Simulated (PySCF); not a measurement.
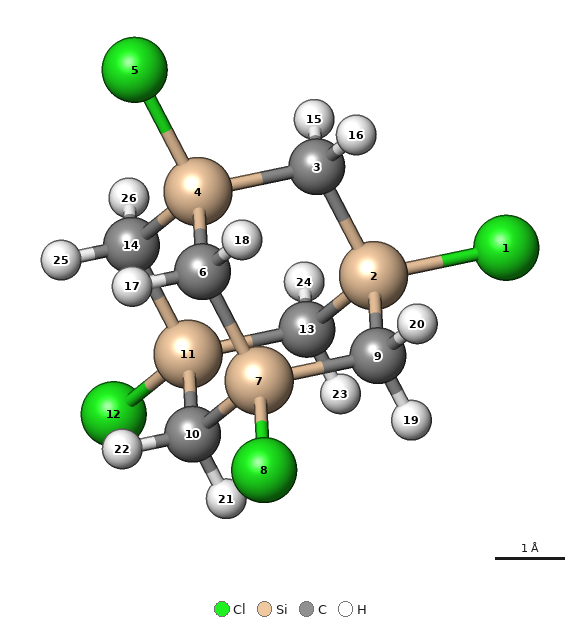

Figure 1. The input geometry (ball-and-stick view, seen at a tilt; atoms are numbered from 1 in the order of the input).

Run report: C₆H₁₂Cl₄Si₄, property calculation (part 1 of 2)

System: C₆H₁₂Cl₄Si₄, SMILES Cl[Si@]12C[Si@]3(Cl)C[Si@](Cl)(C1)C[Si@](Cl)(C2)C3.
Method: HF/6-311++G(2d,2p), RHF, dispersion D3(0), sfX2C (PySCF 2.14.0).

The geometry comes from this level: embedded from SMILES, force field.

## Input file (run.py)
```python
import numpy
from pyscf import gto, scf, lo
from rdkit import Chem
from rdkit.Chem import AllChem

rd = Chem.AddHs(Chem.MolFromSmiles('Cl[Si@]12C[Si@]3(Cl)C[Si@](Cl)(C1)C[Si@](Cl)(C2)C3'))
AllChem.EmbedMolecule(rd, randomSeed=530)
AllChem.UFFOptimizeMolecule(rd)
xyz = rd.GetConformer().GetPositions()
geom = [(a.GetSymbol(), tuple(x)) for a, x in zip(rd.GetAtoms(), xyz)]
for s, x in geom:
    print('%-2s %12.6f %12.6f %12.6f' % (s, *x))

mol = gto.M(
    atom=geom,
    basis='6-311++g(2d,2p)',
    cart=True,
    charge=0,
    max_memory=9920,
    verbose=4,
)

myscf = scf.RHF(mol)
myscf = myscf.sfx2c1e()
myscf = myscf.density_fit(auxbasis='aug-cc-pvtz-jkfit')
myscf.disp = 'd3zero'
myscf.kernel()

e_final = myscf.e_tot
print('E = %.10f Eh' % e_final)
dip = myscf.dip_moment()
pop, q = myscf.mulliken_pop()
quad = myscf.quad_moment()
occ = myscf.mo_coeff[:, myscf.mo_occ > 0]
iaos = lo.vec_lowdin(lo.iao.iao(mol, occ), myscf.get_ovlp())
c = iaos.T @ myscf.get_ovlp() @ occ
pop_iao, q_iao = scf.hf.mulliken_pop(lo.iao.reference_mol(mol), (c * myscf.mo_occ[myscf.mo_occ > 0]) @ c.T, numpy.eye(c.shape[0]), verbose=0)
print('IAO charges', numpy.round(q_iao, 4))
```

Hardware: 8 threads of AMD EPYC (Zen 3), 64 GiB of memory available, shared host.

Launch command:
```bash
OMP_NUM_THREADS=8 python run.py
```

## The program's output
```
Cl    -2.527301     0.504450    -3.012990
Si    -1.193779     0.238280    -1.423197
C      0.218330     1.457078    -1.581112
Si     1.412245     1.219710    -0.158904
Cl     2.989804     2.582193    -0.336412
C      2.086912    -0.526101    -0.196658
Si     0.675972    -1.746139    -0.037877
Cl     1.431069    -3.696678    -0.080187
C     -0.517484    -1.506918    -1.460161
C     -0.218328    -1.457078     1.581113
Si    -0.894436     0.288151     1.619977
Cl    -1.893574     0.610030     3.429585
C     -2.086911     0.526102     0.196657
C      0.517484     1.506919     1.460161
H     -0.182296     2.491025    -1.557944
H      0.748198     1.285673    -2.540249
H      2.793287    -0.667043     0.646700
H      2.615922    -0.696593    -1.156431
H     -1.354025    -2.228925    -1.365339
H      0.012722    -1.676960    -2.419354
H     -1.055007    -2.179105     1.674543
H      0.489106    -1.597594     2.423655
H     -2.922732    -0.196836     0.290720
H     -2.486480     1.560475     0.219010
H      1.224578     1.365043     2.302759
H      0.116723     2.540844     1.481935

PySCF version 2.14.0

[INPUT] num. atoms = 26
[INPUT] num. electrons = 172
[INPUT] charge = 0
[INPUT] spin (= nelec alpha-beta = 2S) = 0
[INPUT] symmetry False subgroup None
[INPUT] Mole.unit = angstrom
[INPUT] Cartesian GTO integrals (6d 10f)
[INPUT] Symbol           X                Y                Z      unit          X                Y                Z       unit  Magmom
[INPUT]  1 Cl    -2.527301141495   0.504449895406  -3.012989979492 AA   -4.775906991726   0.953272145882  -5.693725877299 Bohr   0.0
[INPUT]  2 Si    -1.193778782280   0.238279610584  -1.423197390574 AA   -2.255914951827   0.450283205072  -2.689453289380 Bohr   0.0
[INPUT]  3 C      0.218329764375   1.457077785620  -1.581112494159 AA    0.412583459509   2.753477957009  -2.987869586089 Bohr   0.0
[INPUT]  4 Si     1.412244903600   1.219709639624  -0.158903513101 AA    2.668756088617   2.304917170381  -0.300284119992 Bohr   0.0
[INPUT]  5 Cl     2.989804164323   2.582193107870  -0.336411854790 AA    5.649911036655   4.879637774614  -0.635726270610 Bohr   0.0
[INPUT]  6 C      2.086911937611  -0.526100792365  -0.196658014586 AA    3.943692008170  -0.994186411486  -0.371629787769 Bohr   0.0
[INPUT]  7 Si     0.675972003091  -1.746139270004  -0.037876769025 AA    1.277401953715  -3.299724995655  -0.071576719941 Bohr   0.0
[INPUT]  8 Cl     1.431069454913  -3.696678460537  -0.080187426629 AA    2.704329335016  -6.985709860994  -0.151532274962 Bohr   0.0
[INPUT]  9 C     -0.517484130578  -1.506918437982  -1.460161212479 AA   -0.977903280602  -2.847663139844  -2.759304789298 Bohr   0.0
[INPUT] 10 C     -0.218328164329  -1.457078036523   1.581113049476 AA   -0.412580435861  -2.753478431147   2.987870635485 Bohr   0.0
[INPUT] 11 Si    -0.894435911389   0.288150753892   1.619977064900 AA   -1.690238908501   0.544526007443   3.061312980737 Bohr   0.0
[INPUT] 12 Cl    -1.893573786455   0.610030464857   3.429584985083 AA   -3.578335853055   1.152790506220   6.480976342727 Bohr   0.0
[INPUT] 13 C     -2.086911293261   0.526101644780   0.196657430963 AA   -3.943690790526   0.994188022318   0.371628684880 Bohr   0.0
[INPUT] 14 C      0.517483846719   1.506919228090   1.460161100611 AA    0.977902744186   2.847664632931   2.759304577899 Bohr   0.0
[INPUT] 15 H     -0.182295536836   2.491024790582  -1.557943913270 AA   -0.344488638351   4.707354623702  -2.944087313513 Bohr   0.0
[INPUT] 16 H      0.748198216193   1.285672586960  -2.540249323945 AA    1.413889715493   2.429569075215  -4.800375510367 Bohr   0.0
[INPUT] 17 H      2.793286592705  -0.667043454110   0.646700088701 AA    5.278546647632  -1.260529441452   1.222086052378 Bohr   0.0
[INPUT] 18 H      2.615922376796  -0.696592998277  -1.156430875496 AA    4.943376855266  -1.316369987032  -2.185337636679 Bohr   0.0
[INPUT] 19 H     -1.354024621882  -2.228924651283  -1.365338679795 AA   -2.558735701276  -4.212057143217  -2.580116172088 Bohr   0.0
[INPUT] 20 H      0.012722459821  -1.676959610716  -2.419353915304 AA    0.024041964692  -3.168994386210  -4.571916298319 Bohr   0.0
[INPUT] 21 H     -1.055006981985  -2.179105263227   1.674542566080 AA   -1.993674255456  -4.117912144098   3.164426833817 Bohr   0.0
[INPUT] 22 H      0.489105731504  -1.597593758773   2.423654597776 AA    0.924275878498  -3.019014662395   4.580043410340 Bohr   0.0
[INPUT] 23 H     -2.922731862592  -0.196836241911   0.290719657556 AA   -5.523162755839  -0.371966588600   0.549380531808 Bohr   0.0
[INPUT] 24 H     -2.486480139663   1.560474984374   0.219010487714 AA   -4.698766478134   2.948870344702   0.413869840186 Bohr   0.0
[INPUT] 25 H      1.224578092340   1.365042703014   2.302758957711 AA    2.314117212666   2.579556857032   4.351583760963 Bohr   0.0
[INPUT] 26 H      0.116722808755   2.540843780055   1.481935376074 AA    0.220574141037   4.801498869609   2.800451995085 Bohr   0.0

nuclear repulsion = 2039.44406758565
number of shells = 258
number of NR pGTOs = 856
number of NR cGTOs = 590
basis = 6-311++g(2d,2p)
ecp = {}

******** <class 'pyscf.df.df_jk.DFsfX2C1eRHF'> ********
method = DFsfX2C1eRHF
initial guess = minao
damping factor = 0
level_shift factor = 0
DIIS = <class 'pyscf.scf.diis.CDIIS'>
diis_start_cycle = 1
diis_space = 8
diis_damp = 0
SCF conv_tol = 1e-09
SCF conv_tol_grad = None
SCF max_cycles = 50
direct_scf = False

******** <class 'pyscf.x2c.sfx2c1e.SpinFreeX2CHelper'> ********
approx = 1e
xuncontract = 1
Set gradient conv threshold to 3.16228e-05
Initial guess from minao.
******** <class 'pyscf.df.df.DF'> ********
auxbasis = aug-cc-pvtz-jkfit
Calc dispersion correction with DFTD3.
Parameters: xc=hf, version=d3zero, atm=False
init E= -3238.85625861978
  HOMO = -0.299823437988632  LUMO = 0.00635674190964632  gap/eV = 8.33159
cycle= 1 E= -3235.83534811461  delta_E= 3.02  |g|= 0.687  |ddm|= 7.82
  HOMO = -0.424532340815968  LUMO = 0.0162030073889876  gap/eV = 11.99302
cycle= 2 E= -3235.98708541886  delta_E= -0.152  |g|= 0.333  |ddm|= 5.39
  HOMO = -0.406623774376355  LUMO = 0.0305371319639915  gap/eV = 11.89575
cycle= 3 E= -3236.01652252685  delta_E= -0.0294  |g|= 0.105  |ddm|= 1.49
  HOMO = -0.418430007156731  LUMO = 0.030367040781509  gap/eV = 12.21239
cycle= 4 E= -3236.02069814167  delta_E= -0.00418  |g|= 0.0249  |ddm|= 0.798
  HOMO = -0.416821530157979  LUMO = 0.03044088437679  gap/eV = 12.17063
cycle= 5 E= -3236.02090845338  delta_E= -0.00021  |g|= 0.0055  |ddm|= 0.192
  HOMO = -0.417689863290294  LUMO = 0.0303899684294717  gap/eV = 12.19287
cycle= 6 E= -3236.02092732769  delta_E= -1.89e-05  |g|= 0.00135  |ddm|= 0.0769
  HOMO = -0.417719534187511  LUMO = 0.0304147312448993  gap/eV = 12.19435
cycle= 7 E= -3236.02092873606  delta_E= -1.41e-06  |g|= 0.000313  |ddm|= 0.0249
  HOMO = -0.417734260095565  LUMO = 0.0304169394311185  gap/eV = 12.19482
cycle= 8 E= -3236.02092881174  delta_E= -7.57e-08  |g|= 9.95e-05  |ddm|= 0.00585
  HOMO = -0.417733891342145  LUMO = 0.030417613231698  gap/eV = 12.19482
cycle= 9 E= -3236.0209288168  delta_E= -5.06e-09  |g|= 2.63e-05  |ddm|= 0.00122
  HOMO = -0.417734123637235  LUMO = 0.0304176308718459  gap/eV = 12.19483
cycle= 10 E= -3236.02092881737  delta_E= -5.67e-10  |g|= 5.16e-06  |ddm|= 0.000523
  HOMO = -0.417734134142796  LUMO = 0.0304176095565034  gap/eV = 12.19483
```

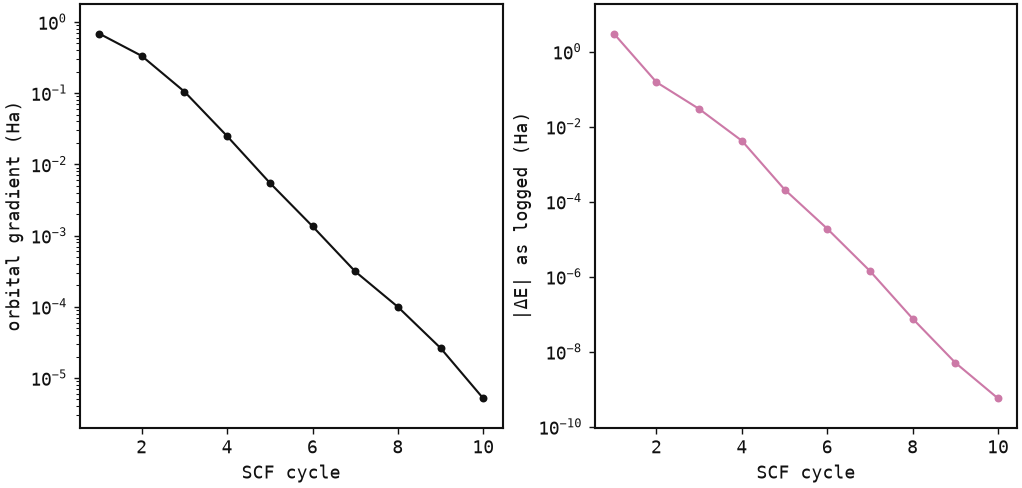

Figure 2. Convergence of the self-consistent field: orbital gradient and size of the energy change against the SCF cycle. The residual falls at every step.

```
Extra cycle  E= -3236.02092881739  delta_E= -2.73e-11  |g|= 2.01e-06  |ddm|= 7.8e-05
converged SCF energy = -3236.02092881739
E = -3236.0209288174 Eh
Dipole moment(X, Y, Z, Debye):  0.00001,  0.00001,  0.00001
 ** Mulliken pop  **
pop of  0 Cl 1s           0.80779
pop of  0 Cl 2s           1.15485
pop of  0 Cl 3s           0.93308
pop of  0 Cl 4s           1.05708
pop of  0 Cl 5s           1.09343
pop of  0 Cl 6s           0.46898
pop of  0 Cl 7s           0.14089
pop of  0 Cl 2px          2.47941
pop of  0 Cl 2py          2.48467
pop of  0 Cl 2pz          2.47710
pop of  0 Cl 3px         -0.50443
pop of  0 Cl 3py         -0.50796
pop of  0 Cl 3pz         -0.50288
pop of  0 Cl 4px          0.33060
pop of  0 Cl 4py          0.35314
pop of  0 Cl 4pz          0.32071
pop of  0 Cl 5px          1.00896
pop of  0 Cl 5py          1.06938
pop of  0 Cl 5pz          0.98244
pop of  0 Cl 6px          0.50277
pop of  0 Cl 6py          0.58538
pop of  0 Cl 6pz          0.46652
pop of  0 Cl 7px         -0.06857
pop of  0 Cl 7py         -0.11023
pop of  0 Cl 7pz         -0.05029
pop of  0 Cl 3dxx         0.00736
pop of  0 Cl 3dxy         0.00024
pop of  0 Cl 3dxz         0.00185
pop of  0 Cl 3dyy         0.00641
pop of  0 Cl 3dyz         0.00030
pop of  0 Cl 3dzz         0.00808
pop of  0 Cl 4dxx         0.11706
pop of  0 Cl 4dxy         0.00198
pop of  0 Cl 4dxz         0.01292
pop of  0 Cl 4dyy         0.10133
pop of  0 Cl 4dyz         0.00293
pop of  0 Cl 4dzz         0.12567
pop of  1 Si 1s           0.80887
pop of  1 Si 2s           1.15969
pop of  1 Si 3s           0.98021
pop of  1 Si 4s           1.00306
pop of  1 Si 5s           0.73499
pop of  1 Si 6s           0.11450
pop of  1 Si 7s           0.40895
pop of  1 Si 2px          0.65401
pop of  1 Si 2py          0.65627
pop of  1 Si 2pz          0.65302
pop of  1 Si 3px          1.31200
pop of  1 Si 3py          1.31097
pop of  1 Si 3pz          1.31245
pop of  1 Si 4px          0.17691
pop of  1 Si 4py          0.19651
pop of  1 Si 4pz          0.16831
pop of  1 Si 5px          0.42680
pop of  1 Si 5py          0.45492
pop of  1 Si 5pz          0.41447
pop of  1 Si 6px         -0.01194
pop of  1 Si 6py          0.02242
pop of  1 Si 6pz         -0.02702
pop of  1 Si 7px          0.04847
pop of  1 Si 7py          0.13394
pop of  1 Si 7pz          0.01097
pop of  1 Si 3dxx         0.00193
pop of  1 Si 3dxy         0.01596
pop of  1 Si 3dxz         0.01504
pop of  1 Si 3dyy         0.01149
pop of  1 Si 3dyz         0.00459
pop of  1 Si 3dzz         0.00572
pop of  1 Si 4dxx         0.03586
pop of  1 Si 4dxy         0.10086
pop of  1 Si 4dxz         0.10650
pop of  1 Si 4dyy         0.04245
pop of  1 Si 4dyz         0.06870
pop of  1 Si 4dzz         0.05735
pop of  2  C 1s           1.10936
pop of  2  C 2s           0.88093
pop of  2  C 3s           0.80649
pop of  2  C 4s           0.06770
pop of  2  C 5s          -0.29019
pop of  2  C 2px          0.19992
pop of  2  C 2py          0.19523
pop of  2  C 2pz          0.19651
pop of  2  C 3px          0.54596
pop of  2  C 3py          0.51846
pop of  2  C 3pz          0.52609
pop of  2  C 4px          0.46603
pop of  2  C 4py          0.43419
pop of  2  C 4pz          0.44323
pop of  2  C 5px         -0.11288
pop of  2  C 5py         -0.01662
pop of  2  C 5pz         -0.02946
pop of  2  C 3dxx         0.00746
pop of  2  C 3dxy         0.00205
pop of  2  C 3dxz         0.00253
pop of  2  C 3dyy         0.01111
pop of  2  C 3dyz         0.00030
pop of  2  C 3dzz         0.01009
pop of  2  C 4dxx         0.07639
pop of  2  C 4dxy         0.01145
pop of  2  C 4dxz         0.00930
pop of  2  C 4dyy         0.07110
pop of  2  C 4dyz         0.00496
pop of  2  C 4dzz         0.07469
pop of  3 Si 1s           0.80887
pop of  3 Si 2s           1.15969
pop of  3 Si 3s           0.98021
pop of  3 Si 4s           1.00306
pop of  3 Si 5s           0.73499
pop of  3 Si 6s           0.11450
pop of  3 Si 7s           0.40895
pop of  3 Si 2px          0.65307
pop of  3 Si 2py          0.65391
pop of  3 Si 2pz          0.65632
pop of  3 Si 3px          1.31242
pop of  3 Si 3py          1.31204
pop of  3 Si 3pz          1.31095
pop of  3 Si 4px          0.16875
pop of  3 Si 4py          0.17601
pop of  3 Si 4pz          0.19696
pop of  3 Si 5px          0.41511
pop of  3 Si 5py          0.42552
pop of  3 Si 5pz          0.45557
pop of  3 Si 6px         -0.02624
pop of  3 Si 6py         -0.01351
pop of  3 Si 6pz          0.02321
pop of  3 Si 7px          0.01291
pop of  3 Si 7py          0.04456
pop of  3 Si 7pz          0.13591
pop of  3 Si 3dxx         0.00004
pop of  3 Si 3dxy         0.01348
pop of  3 Si 3dxz         0.01769
pop of  3 Si 3dyy         0.00827
pop of  3 Si 3dyz         0.00445
pop of  3 Si 3dzz         0.01079
pop of  3 Si 4dxx         0.03891
pop of  3 Si 4dxy         0.10164
pop of  3 Si 4dxz         0.10986
pop of  3 Si 4dyy         0.05694
pop of  3 Si 4dyz         0.06470
pop of  3 Si 4dzz         0.03967
pop of  4 Cl 1s           0.80779
pop of  4 Cl 2s           1.15485
pop of  4 Cl 3s           0.93308
pop of  4 Cl 4s           1.05708
pop of  4 Cl 5s           1.09343
pop of  4 Cl 6s           0.46898
pop of  4 Cl 7s           0.14089
pop of  4 Cl 2px          2.47722
pop of  4 Cl 2py          2.47917
pop of  4 Cl 2pz          2.48479
pop of  4 Cl 3px         -0.50296
pop of  4 Cl 3py         -0.50426
pop of  4 Cl 3pz         -0.50804
pop of  4 Cl 4px          0.32122
pop of  4 Cl 4py          0.32957
pop of  4 Cl 4pz          0.35366
pop of  4 Cl 5px          0.98381
pop of  4 Cl 5py          1.00619
pop of  4 Cl 5pz          1.07077
pop of  4 Cl 6px          0.46840
pop of  4 Cl 6py          0.49899
pop of  4 Cl 6pz          0.58728
pop of  4 Cl 7px         -0.05124
pop of  4 Cl 7py         -0.06667
pop of  4 Cl 7pz         -0.11119
pop of  4 Cl 3dxx         0.00803
pop of  4 Cl 3dxy         0.00189
pop of  4 Cl 3dxz         0.00029
pop of  4 Cl 3dyy         0.00744
pop of  4 Cl 3dyz         0.00019
pop of  4 Cl 3dzz         0.00640
pop of  4 Cl 4dxx         0.12527
pop of  4 Cl 4dxy         0.01323
pop of  4 Cl 4dxz         0.00249
pop of  4 Cl 4dyy         0.11782
pop of  4 Cl 4dyz         0.00204
pop of  4 Cl 4dzz         0.10104
pop of  5  C 1s           1.10936
pop of  5  C 2s           0.88093
pop of  5  C 3s           0.80649
pop of  5  C 4s           0.06770
pop of  5  C 5s          -0.29019
pop of  5  C 2px          0.19755
pop of  5  C 2py          0.20274
pop of  5  C 2pz          0.19138
pop of  5  C 3px          0.53246
pop of  5  C 3py          0.56267
pop of  5  C 3pz          0.49538
pop of  5  C 4px          0.45111
pop of  5  C 4py          0.48569
pop of  5  C 4pz          0.40666
pop of  5  C 5px         -0.01777
pop of  5  C 5py         -0.14967
pop of  5  C 5pz          0.00848
pop of  5  C 3dxx         0.00800
pop of  5  C 3dxy         0.00137
pop of  5  C 3dxz         0.00405
pop of  5  C 3dyy         0.00720
pop of  5  C 3dyz         0.00040
pop of  5  C 3dzz         0.01251
pop of  5  C 4dxx         0.07603
pop of  5  C 4dxy         0.01168
pop of  5  C 4dxz         0.00554
```

Run time: the PySCF run behind this (26 atoms in its input) took 50 s of wall time on 8 threads of AMD EPYC 7R43 (Zen 3). The machine was shared with other jobs.
